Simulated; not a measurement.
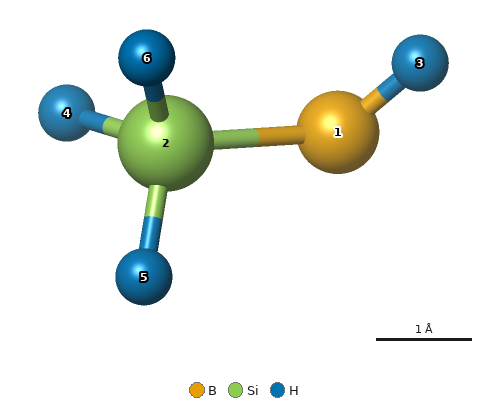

**Figure 1.** The input geometry (ball-and-stick view, seen at a tilt; atoms are numbered from 1 in the order of the input). Bond lengths as drawn: B–H 1.19 Å, B–Si 2.01 Å and H–Si 1.49 Å.

## Run report: BSiH4, geometry relaxation

System: BSiH4, multiplicity 2.
Method: r2SCAN/def2-SVP, UKS.

Figures and captions count atoms from 1; the log counts them from 0 in places.

Log
```
The last accepted step is kept in runs//last_step.txt (removed where the run ends without a failure and the disk answers)
Functional definition: r2SCAN
  name "r2SCAN"
  parameter k0 = 0.174
  parameter k1 = 0.065
  parameter a1 = 4.9479
  exchange = r2scan_x(k0 = k0, k1 = k1, a1 = a1)
  correlation = r2scan_c
582 factors; their error is unknown
mean field evaluation 1: about -8610.8172 eV, gradient 7.8e0 eV
mean field evaluation 2: about -8611.3203 eV, gradient 3.4e0 eV
mean field evaluation 4: about -8611.4153 eV, gradient 2.2e-1 eV
mean field evaluation 8: about -8611.3727 eV, gradient 2.5e-2 eV
mean field evaluation 16: about -8610.1657 eV, gradient 4.4e0 eV
mean field -8611.37272865 eV, -316.4621107798 hartree, gradient 3.7e-5 eV, S^2 0.753835; 3 other end points of the search recorded, 0 dependent functions left out
the calculation of the forces begins
reference -8611.37273923 eV, -316.4621111685 hartree; 12, 11 occupied and 40, 41 virtual orbitals, 582 factors
relax step   1: F+E_penalty+E_count = -8611.37272865 eV  Δ(F+E_penalty+E_count) = +0.000e0 eV  max|allowed force component| = 5.500e-1 eV/Å  Δτ_max = 0.0000 Å  (58 SCF iters, accepted)
these checks for a lower state are left out or cut short: starts, cluster_reference, orbital_swaps, neighbouring_geometries, increment
582 factors; their error is unknown
mean field -8611.42444284 eV, -316.4640112413 hartree, gradient 1.6e-5 eV, S^2 0.754463; 0 other end points of the search recorded, 0 dependent functions left out
the calculation of the forces begins
reference -8611.42445351 eV, -316.4640116334 hartree; 12, 11 occupied and 40, 41 virtual orbitals, 582 factors
relax step   2: F+E_penalty+E_count = -8611.42444284 eV  Δ(F+E_penalty+E_count) = -5.171e-2 eV  max|allowed force component| = 2.885e-1 eV/Å  Δτ_max = 0.1339 Å  (36 SCF iters, accepted)
these checks for a lower state are left out or cut short: starts, cluster_reference, orbital_swaps, neighbouring_geometries, increment
582 factors; their error is unknown
mean field evaluation 32: about -8611.4720 eV, gradient 9.7e-1 eV
mean field -8611.43938496 eV, -316.4645603540 hartree, gradient 1.1e-5 eV, S^2 0.754545; 0 other end points of the search recorded, 0 dependent functions left out
the calculation of the forces begins
reference -8611.43939564 eV, -316.4645607464 hartree; 12, 11 occupied and 40, 41 virtual orbitals, 582 factors
relax step   3: F+E_penalty+E_count = -8611.43938496 eV  Δ(F+E_penalty+E_count) = -1.494e-2 eV  max|allowed force component| = 2.061e-1 eV/Å  Δτ_max = 0.0591 Å  (35 SCF iters, accepted)
these checks for a lower state are left out or cut short: starts, cluster_reference, orbital_swaps, neighbouring_geometries, increment
582 factors; their error is unknown
mean field -8611.44405086 eV, -316.4647318225 hartree, gradient 2.0e-5 eV, S^2 0.754844; 0 other end points of the search recorded, 0 dependent functions left out
the calculation of the forces begins
reference -8611.44406147 eV, -316.4647322127 hartree; 12, 11 occupied and 40, 41 virtual orbitals, 582 factors
relax step   4: F+E_penalty+E_count = -8611.44405086 eV  Δ(F+E_penalty+E_count) = -4.666e-3 eV  max|allowed force component| = 2.301e-1 eV/Å  Δτ_max = 0.0639 Å  (35 SCF iters, accepted)
these checks for a lower state are left out or cut short: starts, cluster_reference, orbital_swaps, neighbouring_geometries, increment
582 factors; their error is unknown
mean field -8611.44788020 eV, -316.4648725483 hartree, gradient 8.1e-6 eV, S^2 0.754806; 0 other end points of the search recorded, 0 dependent functions left out
the calculation of the forces begins
reference -8611.44789083 eV, -316.4648729391 hartree; 12, 11 occupied and 40, 41 virtual orbitals, 582 factors
relax step   5: F+E_penalty+E_count = -8611.44788020 eV  Δ(F+E_penalty+E_count) = -3.829e-3 eV  max|allowed force component| = 2.821e-2 eV/Å  Δτ_max = 0.0298 Å  (36 SCF iters, accepted)
these checks for a lower state are left out or cut short: starts, cluster_reference, orbital_swaps, neighbouring_geometries, increment
582 factors; their error is unknown
mean field -8611.44806720 eV, -316.4648794203 hartree, gradient 2.3e-5 eV, S^2 0.754789; 0 other end points of the search recorded, 0 dependent functions left out
the calculation of the forces begins
reference -8611.44807784 eV, -316.4648798113 hartree; 12, 11 occupied and 40, 41 virtual orbitals, 582 factors
relax step   6: F+E_penalty+E_count = -8611.44806720 eV  Δ(F+E_penalty+E_count) = -1.870e-4 eV  max|allowed force component| = 1.012e-2 eV/Å  Δτ_max = 0.0060 Å  (29 SCF iters, accepted)
these checks for a lower state are left out or cut short: starts, cluster_reference, orbital_swaps, neighbouring_geometries, increment
582 factors; their error is unknown
mean field evaluation 64: about -8611.4481 eV, gradient 2.4e-5 eV
mean field -8611.44807201 eV, -316.4648795973 hartree, gradient 2.4e-5 eV, S^2 0.754783; 0 other end points of the search recorded, 0 dependent functions left out
the calculation of the forces begins
reference -8611.44808265 eV, -316.4648799884 hartree; 12, 11 occupied and 40, 41 virtual orbitals, 582 factors
relax step   7: F+E_penalty+E_count = -8611.44807201 eV  Δ(F+E_penalty+E_count) = -4.816e-6 eV  max|allowed force component| = 4.983e-3 eV/Å  Δτ_max = 0.0012 Å  (30 SCF iters, accepted)
```

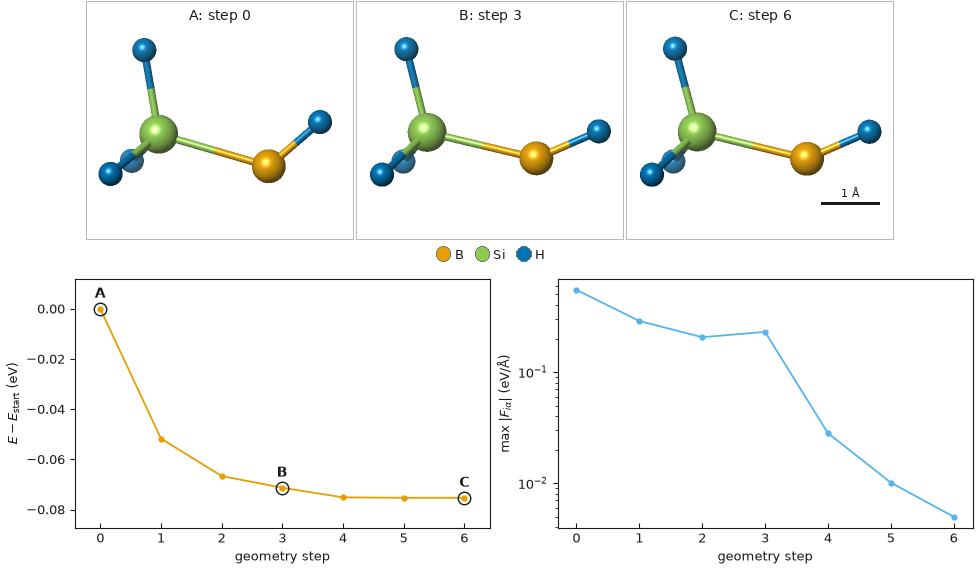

**Figure 2.** Frames of the relaxation (ball-and-stick view, seen at a tilt) above the curves, on which the letters mark them (the first geometry is step 0 here and step 1 in the log).

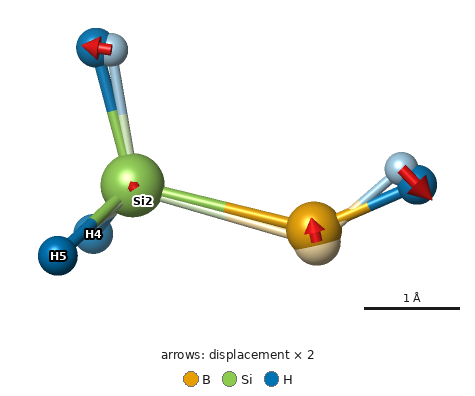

**Figure 3.** Start (faint) and end (solid) with the displacements as red arrows, magnified 2 times (ball-and-stick view, seen at a tilt). The two geometries are laid on each other by the best rigid fit. After 6 geometry steps the energy has fallen by 0.075 eV. Largest force component: 0.55 eV/Å at the start, 0.005 eV/Å at the end. H3 moves most after the best rigid fit: 0.24 Å. By element the largest moves are H 0.24 Å, B 0.13 Å, Si 0.05 Å. Among the contacts that change: B1–Si2 2.010 → 1.982 Å, B1–H3 1.195 → 1.202 Å, Si2–H4 1.492 → 1.499 Å. Among the angles that change: Si2–B1–H3 123.6° → 143.2°, B1–Si2–H6 115.1° → 117.9°. (Atoms are counted from 1 in the order of the input.)

```
582 factors; their error is unknown
mean field -8611.44807201 eV, -316.4648795973 hartree, gradient 2.4e-5 eV, S^2 0.754783; 4 other end points of the search recorded, 0 dependent functions left out
the calculation of the forces begins
reference -8611.44808265 eV, -316.4648799884 hartree; 12, 11 occupied and 40, 41 virtual orbitals, 582 factors
Total energy: -8611.44808265 eV, -316.4648799884 hartree
Atom 0 at     0.078388    -1.133376     0.194872 Å, force     0.001740    -0.002219    -0.000195 eV/Å
Atom 1 at     0.121796     0.817343    -0.154236 Å, force    -0.001028     0.004983    -0.000450 eV/Å
Atom 2 at     0.778074    -2.095389     0.369502 Å, force    -0.000555    -0.000139     0.000220 eV/Å
Atom 3 at    -0.623300     1.063880    -1.431033 Å, force     0.000001    -0.000549     0.000501 eV/Å
Atom 4 at    -0.630942     1.490163     0.953414 Å, force     0.000071    -0.000232    -0.000356 eV/Å
Atom 5 at     1.463184     1.480079    -0.268419 Å, force    -0.000230    -0.001844     0.000281 eV/Å
Dipole moment:     0.080877    -0.040488     0.007475 e Å
```

Trajectory as extended XYZ (Å, eV, eV/Å), 7 frames, from step=1 to step=7
```
6
Properties=species:S:1:pos:R:3:forces:R:3 step=1 energy=-8611.37273
B    -0.0432   -1.1890    0.2043    0.2392   0.5500  -0.0975
Si    0.0891    0.7853   -0.1485   -0.3906  -0.2049   0.0335
H     0.9064   -1.9025    0.3354    0.0376  -0.5194   0.0931
H    -0.6160    1.0934   -1.4272   -0.0416   0.0433  -0.1076
H    -0.6236    1.5167    0.9396   -0.0431   0.0788   0.0872
H     1.4745    1.3188   -0.2395    0.1985   0.0522  -0.0086
6
Properties=species:S:1:pos:R:3:forces:R:3 step=2 energy=-8611.42444
B     0.0348   -1.1675    0.2007    0.2122   0.0099  -0.0010
Si    0.0736    0.8098   -0.1530    0.0640  -0.2200   0.0391
H     0.8805   -2.0318    0.3585   -0.2885   0.1907  -0.0351
H    -0.6298    1.1187   -1.4383   -0.0154  -0.0565  -0.0033
H    -0.6374    1.5443    0.9412   -0.0158  -0.0515   0.0230
H     1.4656    1.3493   -0.2450    0.0435   0.1275  -0.0227
6
Properties=species:S:1:pos:R:3:forces:R:3 step=3 energy=-8611.43938
B     0.0456   -1.1542    0.1984    0.1822  -0.0169   0.0037
Si    0.0939    0.8138   -0.1536    0.0648  -0.1336   0.0240
H     0.8408   -2.0577    0.3630   -0.2061   0.1538  -0.0283
H    -0.6271    1.0934   -1.4370   -0.0068  -0.0228   0.0088
H    -0.6348    1.5201    0.9487   -0.0068  -0.0245  -0.0004
H     1.4687    1.4073   -0.2554   -0.0272   0.0439  -0.0079
6
Properties=species:S:1:pos:R:3:forces:R:3 step=4 energy=-8611.44405
B     0.0836   -1.1203    0.1924   -0.0263  -0.2301   0.0412
Si    0.1146    0.8178   -0.1543    0.0861   0.0038  -0.0005
H     0.7827   -2.0837    0.3675   -0.0128   0.0206  -0.0037
H    -0.6232    1.0645   -1.4250   -0.0723   0.0292  -0.1328
H    -0.6308    1.4888    0.9476   -0.0731   0.0732   0.1140
H     1.4603    1.4556   -0.2640    0.0983   0.1033  -0.0182
6
Properties=species:S:1:pos:R:3:forces:R:3 step=5 energy=-8611.44788
B     0.0807   -1.1359    0.1952   -0.0116   0.0282  -0.0052
Si    0.1222    0.8159   -0.1539    0.0171   0.0012  -0.0002
H     0.7760   -2.1003    0.3704    0.0102  -0.0062   0.0012
H    -0.6220    1.0663   -1.4289   -0.0157  -0.0103  -0.0225
H    -0.6296    1.4917    0.9506   -0.0158  -0.0018   0.0245
H     1.4599    1.4850   -0.2693    0.0158  -0.0112   0.0021
6
Properties=species:S:1:pos:R:3:forces:R:3 step=6 energy=-8611.44807
B     0.0794   -1.1329    0.1946   -0.0016   0.0027  -0.0003
Si    0.1222    0.8182   -0.1544   -0.0041  -0.0101   0.0017
H     0.7772   -2.0961    0.3697    0.0014   0.0007  -0.0001
H    -0.6238    1.0634   -1.4308    0.0015   0.0019  -0.0015
H    -0.6314    1.4897    0.9534    0.0015   0.0021   0.0008
H     1.4636    1.4804   -0.2685    0.0012   0.0028  -0.0005
6
Properties=species:S:1:pos:R:3:forces:R:3 step=7 energy=-8611.44807
B     0.0784   -1.1334    0.1949    0.0017  -0.0022  -0.0002
Si    0.1218    0.8173   -0.1542   -0.0010   0.0050  -0.0004
H     0.7781   -2.0954    0.3695   -0.0006  -0.0001   0.0002
H    -0.6233    1.0639   -1.4310    0.0000  -0.0005   0.0005
H    -0.6309    1.4902    0.9534    0.0001  -0.0002  -0.0004
H     1.4632    1.4801   -0.2684   -0.0002  -0.0018   0.0003
```

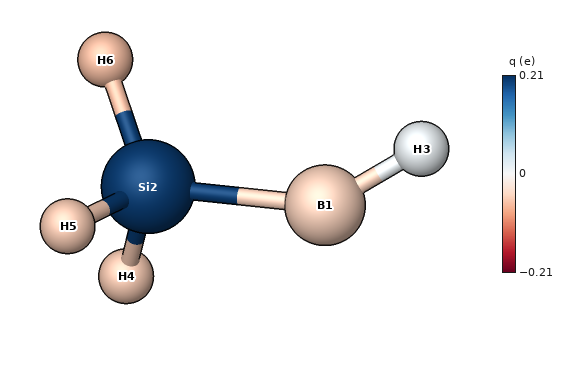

**Figure 4.** Mulliken charges, as the colour of each atom (ball-and-stick view, seen at a tilt; atoms are numbered from 1 in the order of the input). By element: B −0.05, Si +0.20 and H −0.06 to +0.01 e.

This output came from the following input.

The input
```yaml
crystal:
  periodic: [false, false, false]
  atoms:
    - symbol: B
      position_ang: [-0.043200, -1.189000, 0.204300]
    - symbol: Si
      position_ang: [0.089100, 0.785300, -0.148500]
    - symbol: H
      position_ang: [0.906400, -1.902500, 0.335400]
    - symbol: H
      position_ang: [-0.616000, 1.093400, -1.427200]
    - symbol: H
      position_ang: [-0.623600, 1.516700, 0.939600]
    - symbol: H
      position_ang: [1.474500, 1.318800, -0.239500]
basis:
  gaussian:
    orbitals: def2-SVP
relax: {}
hamiltonian:
  xc: r2scan
magnetization:
  spin_polarized: true
  initial_magnetization: 1
```

Launch command:
```bash
dft run molecule.yaml --threads 1 --pin off --max-ram 3480MiB --events-out events.jsonl --progress --plain --runs-dir runs
```

Results in brief

- outcome: converged
- total energy: −316.464880 hartree
- basis functions: 52
- largest force: 0.005 eV/Å
- ⟨S²⟩: 0.755
- SCF solution under orbital rotations: stable
- dipole moment: 0.44 D
- hardware: 1 thread of Arm Neoverse V2, 112 GiB of memory available, shared host
- wall time: 27 s
- peak memory: 0.15 GiB
